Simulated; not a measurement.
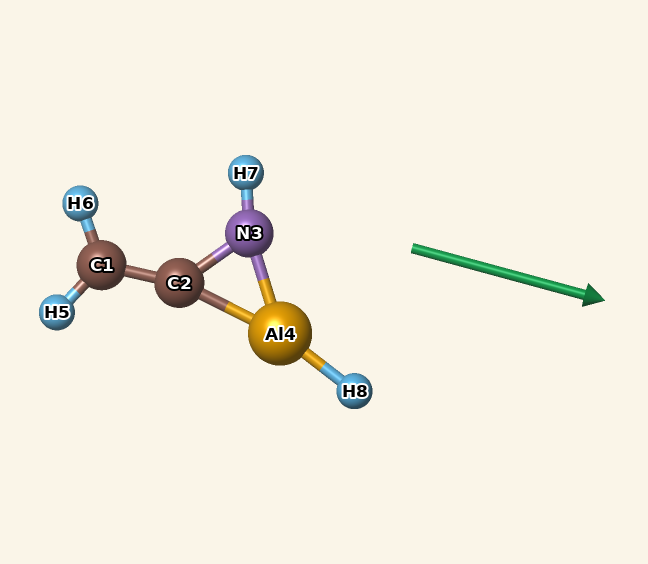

The arrow beside the molecule shows the direction of the dipole moment, from the negative to the positive end (its length means nothing). Computed geometry: PBE0-D4/def2-TZVP optimisation. No frequency run is at hand to confirm it as a minimum. Level of theory: RKS PBE0-D4/def2-TZVP.

> How large is the dipole moment?

2.39 D; it points from the side of H5, H6 to the side of H8 (the outermost atoms at the two ends).

Timing: a run of the PBE0-D4/def2-TZVP calculation behind this (8 atoms in its input) took 37 s (wall time) on 2 threads of Intel Xeon Platinum 8259CL. The host was shared with other jobs. The program was a development build.
